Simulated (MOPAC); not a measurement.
CH$_{7}$FOSi$_{2}$ (charge +1): geometry relaxation (part 1 of 4)

CH$_{7}$FOSi$_{2}$, charge +1, multiplicity 2, computed with PM6-D3H4X, unrestricted, dispersion D3H4X (MOPAC 23.2.5).

The geometry was optimised with PM6-D3H4X.

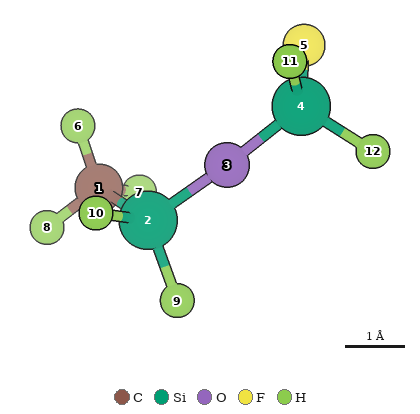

**Figure 1.** The structure as given in the input (ball-and-stick view, seen at a tilt; atoms are numbered from 1 in the order of the input). Bond lengths as drawn: C–H 1.12 Å, C–Si 1.84 Å, F–Si 1.58 Å, H–Si 1.44 to 1.46 Å and O–Si 1.62 to 1.68 Å.

### Summary

- outcome: converged
- total energy: −41.242669 hartree
- dispersion energy: −0.001671 hartree
- heat of formation: 5.49 kcal/mol
- basis functions: 37
- largest force: 0.001 eV/Å
- ⟨S²⟩: 0.758
- hardware: 1 thread of Arm Neoverse N1, 98 GiB of memory available, shared host
- wall time: 0.62 s
- peak memory: 0.075 GiB

MOPAC's energies along a path are heats of formation.

### Input file (run.mop)
```
PM6-D3H4X CHARGE=1 DISP GNORM=0.05 DOUBLET UHF CYCLES=300 AUX(PRECISION=9) THREADS=1
CH7FOSi2

C     -1.994900 +1     0.215716 +1    -0.395976 +1
Si    -0.568748 +1    -0.933568 +1    -0.592695 +1
O      0.834133 +1    -0.315793 +1     0.089685 +1
Si     2.097431 +1     0.420855 +1     0.792681 +1
F      1.646416 +1     1.826794 +1     1.353787 +1
H     -2.211709 +1     0.402946 +1     0.684395 +1
H     -1.791309 +1     1.194920 +1    -0.894968 +1
H     -2.888989 +1    -0.263955 +1    -0.874496 +1
H     -0.263081 +1    -1.151497 +1    -2.002410 +1
H     -0.818790 +1    -2.198971 +1     0.088822 +1
H      2.523780 +1    -0.364619 +1     1.926594 +1
H      3.106116 +1     0.674321 +1    -0.208719 +1
```

Launched with:
```bash
mopac run.mop
```

### The program's output
```
MOPAC v23.2.5
PM6-D3H4X CALCULATION RESULTS

 *  PM6-D3H4   - CORRECT DISPERSION AND HYDROGEN BOND TERMS USING THE D3H4 METHOD
 *  DOUBLET    - SPIN STATE DEFINED AS A DOUBLET
 *  UHF        - UNRESTRICTED HARTREE-FOCK CALCULATION
 *
 *
 *
 *                 CHARGE ON SYSTEM = +1
 *
 *
 *
 *  THREADS=1  - MULTI-THREADING NOT USED
 *  CYCLES=    - DO A MAXIMUM OF 300 STEPS
 *  GNORM      - EXIT WHEN GRADIENT NORM DROPS BELOW 0.050
 *  AUX        - OUTPUT AUXILIARY INFORMATION
 *  DISP       - PRINT DISPERSION AND HYDROGEN BOND ENERGIES
PM6-D3H4X CHARGE=1 DISP GNORM=0.05 DOUBLET UHF CYCLES=300 AUX(PRECISION=9) THREADS=1
 CH7FOSi2

   ATOM   CHEMICAL          X               Y               Z
  NUMBER   SYMBOL      (ANGSTROMS)     (ANGSTROMS)     (ANGSTROMS)

     1       C         -1.99490000  *   0.21571600  *  -0.39597600  *
     2      Si         -0.56874800  *  -0.93356800  *  -0.59269500  *
     3       O          0.83413300  *  -0.31579300  *   0.08968500  *
     4      Si          2.09743100  *   0.42085500  *   0.79268100  *
     5       F          1.64641600  *   1.82679400  *   1.35378700  *
     6       H         -2.21170900  *   0.40294600  *   0.68439500  *
     7       H         -1.79130900  *   1.19492000  *  -0.89496800  *
     8       H         -2.88898900  *  -0.26395500  *  -0.87449600  *
     9       H         -0.26308100  *  -1.15149700  *  -2.00241000  *
    10       H         -0.81879000  *  -2.19897100  *   0.08882200  *
    11       H          2.52378000  *  -0.36461900  *   1.92659400  *
    12       H          3.10611600  *   0.67432100  *  -0.20871900  *

          CARTESIAN COORDINATES

    NO.       ATOM           X           Y           Z

     1         C         -1.9949      0.2157     -0.3960
     2        Si         -0.5687     -0.9336     -0.5927
     3         O          0.8341     -0.3158      0.0897
     4        Si          2.0974      0.4209      0.7927
     5         F          1.6464      1.8268      1.3538
     6         H         -2.2117      0.4029      0.6844
     7         H         -1.7913      1.1949     -0.8950
     8         H         -2.8890     -0.2640     -0.8745
     9         H         -0.2631     -1.1515     -2.0024
    10         H         -0.8188     -2.1990      0.0888
    11         H          2.5238     -0.3646      1.9266
    12         H          3.1061      0.6743     -0.2087

           Empirical Formula: C H7 O Si2 F  =    12 atoms

      MOLECULAR POINT GROUP   :   Cs

 DOUBLET STATE CALCULATION

          UHF CALCULATION, NO. OF ALPHA ELECTRONS =   16
                           NO. OF BETA  ELECTRONS =   15

          Geometry optimization using EF

          DIAGONAL MATRIX USED AS START HESSIAN
```

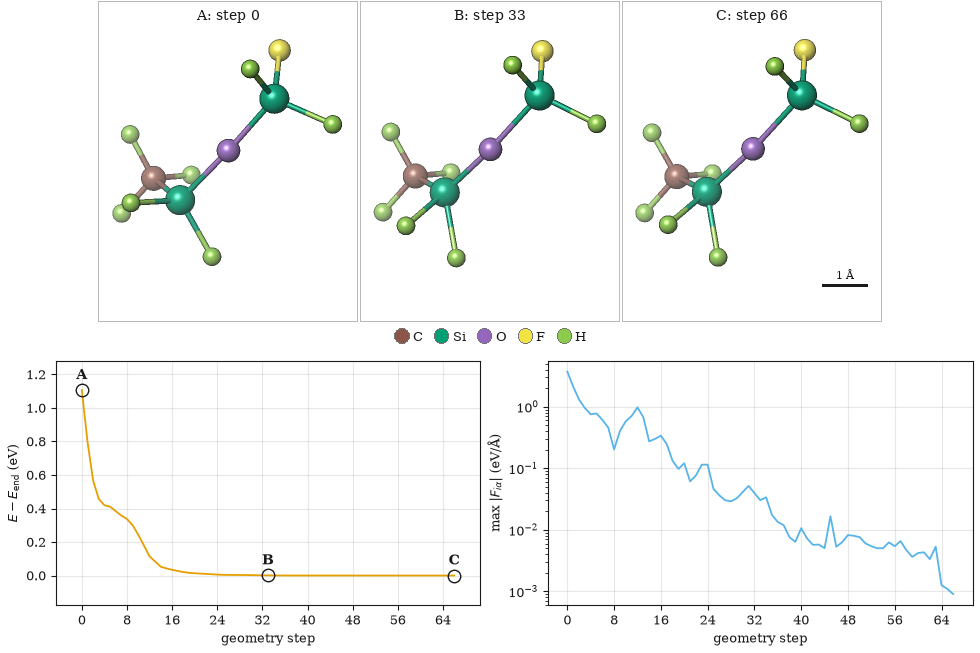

**Figure 2.** Frames of the relaxation (ball-and-stick view, seen at a tilt) above the curves, on which the letters mark them (steps are counted from 0).

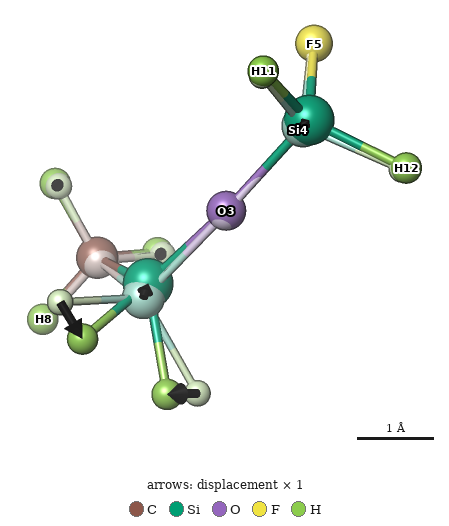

**Figure 3.** Start (faint) and end (solid) with the displacements as black arrows, at true length (ball-and-stick view, seen at a tilt). The two geometries are laid on each other by the best rigid fit. After 66 geometry steps the energy has fallen by 1.106 eV. Largest force component: 3.7 eV/Å at the start, 0.0009 eV/Å at the end. H10 moves most after the best rigid fit: 0.57 Å. By element the largest moves are H 0.57 Å, Si 0.23 Å, C 0.08 Å, O 0.05 Å, F 0.03 Å. Distances before and after: O3–Si4 1.623 → 1.720 Å, Si2–H10 1.459 → 1.553 Å, Si2–O3 1.678 → 1.592 Å, C1–Si2 1.842 → 1.785 Å. Among the angles that change: H9–Si2–H10 111.0° → 56.9°, C1–Si2–O3 112.0° → 123.0°, C1–Si2–H9 111.0° → 119.5°. (Atoms are counted from 1 in the order of the input.)

```
 CYCLE:     1 TIME:   0.016 TIME LEFT:  2.00D  GRAD.:   147.304 HEAT:  31.00362
 CYCLE:     2 TIME:   0.016 TIME LEFT:  2.00D  GRAD.:   101.534 HEAT:  23.94609
 CYCLE:     3 TIME:   0.008 TIME LEFT:  2.00D  GRAD.:    69.670 HEAT:  18.56745
 CYCLE:     4 TIME:   0.016 TIME LEFT:  2.00D  GRAD.:    44.450 HEAT:  16.04612
 CYCLE:     5 TIME:   0.008 TIME LEFT:  2.00D  GRAD.:    34.228 HEAT:  15.17445
 CYCLE:     6 TIME:   0.008 TIME LEFT:  2.00D  GRAD.:    41.524 HEAT:  14.97890
 CYCLE:     7 TIME:   0.008 TIME LEFT:  2.00D  GRAD.:    33.709 HEAT:  14.35969
 CYCLE:     8 TIME:   0.008 TIME LEFT:  2.00D  GRAD.:    19.691 HEAT:  13.75294
 CYCLE:     9 TIME:   0.008 TIME LEFT:  2.00D  GRAD.:    11.625 HEAT:  13.27918
 CYCLE:    10 TIME:   0.008 TIME LEFT:  2.00D  GRAD.:    21.747 HEAT:  12.43209
 CYCLE:    11 TIME:   0.016 TIME LEFT:  2.00D  GRAD.:    32.501 HEAT:  11.11254
 CYCLE:    12 TIME:   0.016 TIME LEFT:  2.00D  GRAD.:    38.157 HEAT:  9.640395
 CYCLE:    13 TIME:   0.016 TIME LEFT:  2.00D  GRAD.:    38.248 HEAT:  8.137710
 CYCLE:    14 TIME:   0.016 TIME LEFT:  2.00D  GRAD.:    31.720 HEAT:  7.424709
 CYCLE:    15 TIME:   0.008 TIME LEFT:  2.00D  GRAD.:    16.963 HEAT:  6.703611
 CYCLE:    16 TIME:   0.008 TIME LEFT:  2.00D  GRAD.:    16.717 HEAT:  6.478116
 CYCLE:    17 TIME:   0.008 TIME LEFT:  2.00D  GRAD.:    15.667 HEAT:  6.284617
 CYCLE:    18 TIME:   0.008 TIME LEFT:  2.00D  GRAD.:    13.780 HEAT:  6.122617
 CYCLE:    19 TIME:   0.008 TIME LEFT:  2.00D  GRAD.:     7.632 HEAT:  5.975863
 CYCLE:    20 TIME:   0.008 TIME LEFT:  2.00D  GRAD.:     5.580 HEAT:  5.866810
 CYCLE:    21 TIME:   0.008 TIME LEFT:  2.00D  GRAD.:     5.704 HEAT:  5.811179
 CYCLE:    22 TIME:   0.008 TIME LEFT:  2.00D  GRAD.:     4.099 HEAT:  5.767096
 CYCLE:    23 TIME:   0.008 TIME LEFT:  2.00D  GRAD.:     4.454 HEAT:  5.726292
 CYCLE:    24 TIME:   0.008 TIME LEFT:  2.00D  GRAD.:     5.484 HEAT:  5.674316
 CYCLE:    25 TIME:   0.008 TIME LEFT:  2.00D  GRAD.:     4.626 HEAT:  5.626519
 CYCLE:    26 TIME:   0.008 TIME LEFT:  2.00D  GRAD.:     2.717 HEAT:  5.597768
 CYCLE:    27 TIME:   0.000 TIME LEFT:  2.00D  GRAD.:     2.057 HEAT:  5.585982
 CYCLE:    28 TIME:   0.008 TIME LEFT:  2.00D  GRAD.:     1.859 HEAT:  5.578577
 CYCLE:    29 TIME:   0.008 TIME LEFT:  2.00D  GRAD.:     1.641 HEAT:  5.573409
 CYCLE:    30 TIME:   0.008 TIME LEFT:  2.00D  GRAD.:     1.743 HEAT:  5.565760
 CYCLE:    31 TIME:   0.008 TIME LEFT:  2.00D  GRAD.:     2.141 HEAT:  5.556516
 CYCLE:    32 TIME:   0.008 TIME LEFT:  2.00D  GRAD.:     2.596 HEAT:  5.541327
 CYCLE:    33 TIME:   0.008 TIME LEFT:  2.00D  GRAD.:     2.333 HEAT:  5.525613
 CYCLE:    34 TIME:   0.008 TIME LEFT:  2.00D  GRAD.:     1.874 HEAT:  5.518456
 CYCLE:    35 TIME:   0.008 TIME LEFT:  2.00D  GRAD.:     1.930 HEAT:  5.509957
 CYCLE:    36 TIME:   0.008 TIME LEFT:  2.00D  GRAD.:     1.160 HEAT:  5.506972
 CYCLE:    37 TIME:   0.008 TIME LEFT:  2.00D  GRAD.:     0.929 HEAT:  5.504675
 CYCLE:    38 TIME:   0.008 TIME LEFT:  2.00D  GRAD.:     0.685 HEAT:  5.503556
 CYCLE:    39 TIME:   0.008 TIME LEFT:  2.00D  GRAD.:     0.549 HEAT:  5.502381
 CYCLE:    40 TIME:   0.008 TIME LEFT:  2.00D  GRAD.:     0.467 HEAT:  5.501645
 CYCLE:    41 TIME:   0.008 TIME LEFT:  2.00D  GRAD.:     0.591 HEAT:  5.501476
 CYCLE:    42 TIME:   0.016 TIME LEFT:  2.00D  GRAD.:     0.393 HEAT:  5.500304
 CYCLE:    43 TIME:   0.008 TIME LEFT:  2.00D  GRAD.:     0.314 HEAT:  5.500110
 CYCLE:    44 TIME:   0.008 TIME LEFT:  2.00D  GRAD.:     0.274 HEAT:  5.499841
 CYCLE:    45 TIME:   0.008 TIME LEFT:  2.00D  GRAD.:     0.268 HEAT:  5.499524
 CYCLE:    46 TIME:   0.008 TIME LEFT:  2.00D  GRAD.:     0.893 HEAT:  5.507058
 CYCLE:    47 TIME:   0.008 TIME LEFT:  2.00D  GRAD.:     0.229 HEAT:  5.499012
 CYCLE:    48 TIME:   0.008 TIME LEFT:  2.00D  GRAD.:     0.243 HEAT:  5.498954
 CYCLE:    49 TIME:   0.008 TIME LEFT:  2.00D  GRAD.:     0.307 HEAT:  5.498605
 CYCLE:    50 TIME:   0.008 TIME LEFT:  2.00D  GRAD.:     0.364 HEAT:  5.498041
 CYCLE:    51 TIME:   0.008 TIME LEFT:  2.00D  GRAD.:     0.363 HEAT:  5.497543
 CYCLE:    52 TIME:   0.008 TIME LEFT:  2.00D  GRAD.:     0.288 HEAT:  5.497133
 CYCLE:    53 TIME:   0.000 TIME LEFT:  2.00D  GRAD.:     0.249 HEAT:  5.497021
 CYCLE:    54 TIME:   0.008 TIME LEFT:  2.00D  GRAD.:     0.267 HEAT:  5.497033
 CYCLE:    55 TIME:   0.008 TIME LEFT:  2.00D  GRAD.:     0.225 HEAT:  5.496771
 CYCLE:    56 TIME:   0.008 TIME LEFT:  2.00D  GRAD.:     0.269 HEAT:  5.496592
 CYCLE:    57 TIME:   0.008 TIME LEFT:  2.00D  GRAD.:     0.230 HEAT:  5.496334
 CYCLE:    58 TIME:   0.008 TIME LEFT:  2.00D  GRAD.:     0.319 HEAT:  5.496213
 CYCLE:    59 TIME:   0.008 TIME LEFT:  2.00D  GRAD.:     0.210 HEAT:  5.495412
 CYCLE:    60 TIME:   0.008 TIME LEFT:  2.00D  GRAD.:     0.237 HEAT:  5.495075
 CYCLE:    61 TIME:   0.008 TIME LEFT:  2.00D  GRAD.:     0.227 HEAT:  5.494930
 CYCLE:    62 TIME:   0.008 TIME LEFT:  2.00D  GRAD.:     0.185 HEAT:  5.494807
 CYCLE:    63 TIME:   0.008 TIME LEFT:  2.00D  GRAD.:     0.151 HEAT:  5.494755
 CYCLE:    64 TIME:   0.008 TIME LEFT:  2.00D  GRAD.:     0.263 HEAT:  5.495782
 CYCLE:    65 TIME:   0.008 TIME LEFT:  2.00D  GRAD.:     0.072 HEAT:  5.494707
 CYCLE:    66 TIME:   0.008 TIME LEFT:  2.00D  GRAD.:     0.062 HEAT:  5.494684
 CYCLE:    67 TIME:   0.008 TIME LEFT:  2.00D  GRAD.:     0.046 HEAT:  5.494674

     GRADIENT =  0.04649 IS LESS THAN CUTOFF =  0.05000

 -------------------------------------------------------------------------------
 PM6-D3H4X CHARGE=1 DISP GNORM=0.05 DOUBLET UHF CYCLES=300 AUX(PRECISION=9) THREADS=1
 CH7FOSi2

     GEOMETRY OPTIMISED USING EIGENVECTOR FOLLOWING (EF).
     SCF FIELD WAS ACHIEVED

                              PM6-D3H4X CALCULATION

          FINAL HEAT OF FORMATION =          5.49467 KCAL/MOL =      22.98971 KJ/MOL

          TOTAL ENERGY            =     -25880.16541 KCAL/MOL = ELECTRONIC ENERGY + CORE-CORE REPULSION
          ENERGY OF ATOMS         =      25876.23961 KCAL/MOL
                              SUM =         -3.92580 KCAL/MOL
          DISPERSION ENERGY       =         -1.04877 KCAL/MOL
          H - H CORRECTION ENERGY =         10.46924 KCAL/MOL
                              SUM =          5.49467 KCAL/MOL = FINAL HEAT OF FORMATION

          TOTAL ENERGY            =      -1122.27019 EV
          ELECTRONIC ENERGY       =      -3159.29394 EV
          CORE-CORE REPULSION     =       2037.02375 EV
          COSMO AREA              =        149.89 SQUARE ANGSTROMS
          COSMO VOLUME            =        145.33 CUBIC ANGSTROMS

          GRADIENT NORM           =          0.04649          =       0.01342 PER ATOM
          IONIZATION POTENTIAL    =         14.664769 EV
          ALPHA SOMO LUMO (EV)    =        -14.665 -5.314
          BETA  SOMO LUMO (EV)    =        -14.715 -6.834
          NO. OF ALPHA ELECTRONS  =         16
          NO. OF BETA  ELECTRONS  =         15
          MOLECULAR WEIGHT        =        110.2351         POINT GROUP:  Cs

          MOLECULAR DIMENSIONS (Angstroms)

            Atom       Atom       Distance
            H    12    H     8     6.20658
            F     5    H     9     4.19380
            H     7    H    11     3.32168

          SCF CALCULATIONS        =         72

          WALL-CLOCK TIME         =      0.586 SECONDS
          COMPUTATION TIME        =      0.582 SECONDS

   ATOM   CHEMICAL          X               Y               Z
  NUMBER   SYMBOL      (ANGSTROMS)     (ANGSTROMS)     (ANGSTROMS)

     1       C         -2.05729875  *   0.20642846  *  -0.40644448  *
     2      Si         -0.57335528  *  -0.77877228  *  -0.51941972  *
     3       O          0.82315737  *  -0.31483307  *   0.08762051  *
     4      Si          2.19226576  *   0.42279160  *   0.82240739  *
     5       F          1.63605354  *   1.80790266  *   1.32621266  *
     6       H         -2.34916857  *   0.42802727  *   0.66363153  *
     7       H         -1.94642718  *   1.21196117  *  -0.91265021  *
     8       H         -2.92468043  *  -0.33234511  *  -0.89589760  *
     9       H         -0.33905348  *  -1.67011318  *  -1.77002914  *
    10       H         -0.67668426  *  -2.32844622  *  -0.48894957  *
    11       H          2.55414650  *  -0.38613124  *   1.96295932  *
    12       H          3.16572014  *   0.65309457  *  -0.21948783  *

                             CARTESIAN COORDINATES

   1    C       -2.057298748     0.206428456    -0.406444480
   2   Si       -0.573355280    -0.778772278    -0.519419724
   3    O        0.823157371    -0.314833069     0.087620511
   4   Si        2.192265759     0.422791597     0.822407395
   5    F        1.636053544     1.807902662     1.326212659
   6    H       -2.349168572     0.428027269     0.663631534
   7    H       -1.946427181     1.211961174    -0.912650208
   8    H       -2.924680431    -0.332345111    -0.895897598
   9    H       -0.339053479    -1.670113180    -1.770029141
  10    H       -0.676684257    -2.328446216    -0.488949565
  11    H        2.554146499    -0.386131236     1.962959315
  12    H        3.165720140     0.653094567    -0.219487826

           Empirical Formula: C H7 O Si2 F  =    12 atoms

      MOLECULAR POINT GROUP   :   Cs

          ALPHA EIGENVALUES
 -43.90902 -34.03533 -29.23797 -24.31661 -21.76209 -19.92868 -19.51741 -19.48329
 -18.82648 -18.49240 -18.16888 -18.09921 -17.26280 -16.31576 -14.76982 -14.66477
  -5.31423  -4.23884  -3.59572  -3.30731  -3.22041  -3.10448  -2.77195  -2.35815
  -2.08452  -1.97256  -1.59344  -1.47368  -1.33551  -0.45736   0.48775   0.90120
   1.13651   1.14383   1.46679   1.53266   2.27175

           BETA EIGENVALUES
 -43.90914 -33.98647 -29.19984 -23.96297 -20.98320 -19.71958 -19.45352 -19.34988
 -18.79311 -18.43744 -18.13924 -18.09549 -17.20715 -16.12721 -14.71544  -6.83369
  -5.21323  -4.17837  -3.58022  -3.31517  -3.28318  -3.09795  -2.63200  -2.13935
  -1.99378  -1.60315  -1.42520  -1.11848  -0.50813  -0.30721   0.50472   0.90884
   1.13748   1.14510   1.46730   1.53235   2.26976

              NET ATOMIC CHARGES AND DIPOLE CONTRIBUTIONS

  ATOM NO.   TYPE          CHARGE      No. of ELECS.   s-Pop       p-Pop       d-Pop
    1          C          -0.807629        4.8076     1.09364     3.71399
    2         Si           0.934194        3.0658     0.96309     1.21014     0.89258
    3          O          -0.499797        6.4998     1.60804     4.89176
    4         Si           0.714595        3.2854     1.08906     1.22027     0.97607
    5          F          -0.314973        7.3150     1.92814     5.38683
    6          H           0.243910        0.7561     0.75609
    7          H           0.243938        0.7561     0.75606
    8          H           0.239354        0.7606     0.76065
    9          H           0.120812        0.8792     0.87919
   10          H           0.120680        0.8793     0.87932
   11          H           0.002399        0.9976     0.99760
   12          H           0.002516        0.9975     0.99748
 DIPOLE           X         Y         Z       TOTAL
 POINT-CHG.    -3.157    -6.442    -4.004     8.216
 HYBRID        -1.239     1.363     0.340     1.874
 SUM           -4.396    -5.079    -3.664     7.652

          ATOMIC ORBITAL ELECTRON POPULATIONS

     Atom    s        px        py        pz      x^2-y^2     xz        z^2       yz        xy
    1  C   1.09364   1.25477   1.24233   1.21690
    2 Si   0.96309   0.37495   0.48597   0.34922   0.25184   0.14561   0.16919   0.11871   0.20723
    3  O   1.60804   1.54913   1.67756   1.66507
    4 Si   1.08906   0.35695   0.29142   0.57191   0.18916   0.26618   0.11175   0.23348   0.17550
    5  F   1.92814   1.84644   1.69344   1.84694
    6  H   0.75609
    7  H   0.75606
    8  H   0.76065
    9  H   0.87919
   10  H   0.87932
   11  H   0.99760
   12  H   0.99748

                    (SZ)    =    0.500000
                    (S**2)  =    0.758305

          ATOMIC ORBITAL SPIN POPULATIONS

    Atom   Total    s     px     py     pz   x^2-y^2  xz     z^2    yz     xy
         Atomic
    1  C -0.0166 -0.003 -0.011 -0.005  0.002
    2 Si  0.3119 -0.024  0.009  0.011  0.119  0.023  0.001  0.101  0.062  0.010
    3  O  0.0094 -0.000 -0.001  0.002  0.008
    4 Si -0.0015 -0.000 -0.001 -0.000 -0.000 -0.000 -0.000  0.000 -0.000 -0.000
    5  F -0.0000 -0.000 -0.000 -0.000 -0.000
    6  H  0.0018  0.002
    7  H  0.0018  0.002
    8  H  0.0000  0.000
    9  H  0.3470  0.347
   10  H  0.3466  0.347
   11  H -0.0002 -0.000
   12  H -0.0002 -0.000

 *                    *
 * JOB ENDED NORMALLY *
 *                    *

 TOTAL JOB TIME:             0.59 SECONDS

 == MOPAC DONE ==
```

### Trajectory as extended XYZ (Å, eV, eV/Å), 65 of the 67 frames kept, from step=0 to step=66
```
12
Properties=species:S:1:pos:R:3:forces:R:3 step=0 energy=1.34444
C    -1.9949    0.2157   -0.3960    0.8795  -1.3752  -0.4566
Si   -0.5687   -0.9336   -0.5927   -0.0100   3.7202   1.8656
O     0.8341   -0.3158    0.0897   -2.2724  -1.7442  -1.4765
Si    2.0974    0.4209    0.7927    1.8096   1.3021   1.1282
F     1.6464    1.8268    1.3538   -0.0996  -0.2353  -0.1418
H    -2.2117    0.4029    0.6844   -0.1053   0.1914   0.1958
H    -1.7913    1.1949   -0.8950   -0.0540   0.2881   0.0022
H    -2.8890   -0.2640   -0.8745   -0.2734   0.1142  -0.0154
H    -0.2631   -1.1515   -2.0024    0.3435  -0.7345  -1.0604
H    -0.8188   -2.1990    0.0888    0.0287  -1.3271   0.1238
H     2.5238   -0.3646    1.9266   -0.1412  -0.1327  -0.0162
H     3.1061    0.6743   -0.2087   -0.1054  -0.0672  -0.1487
```
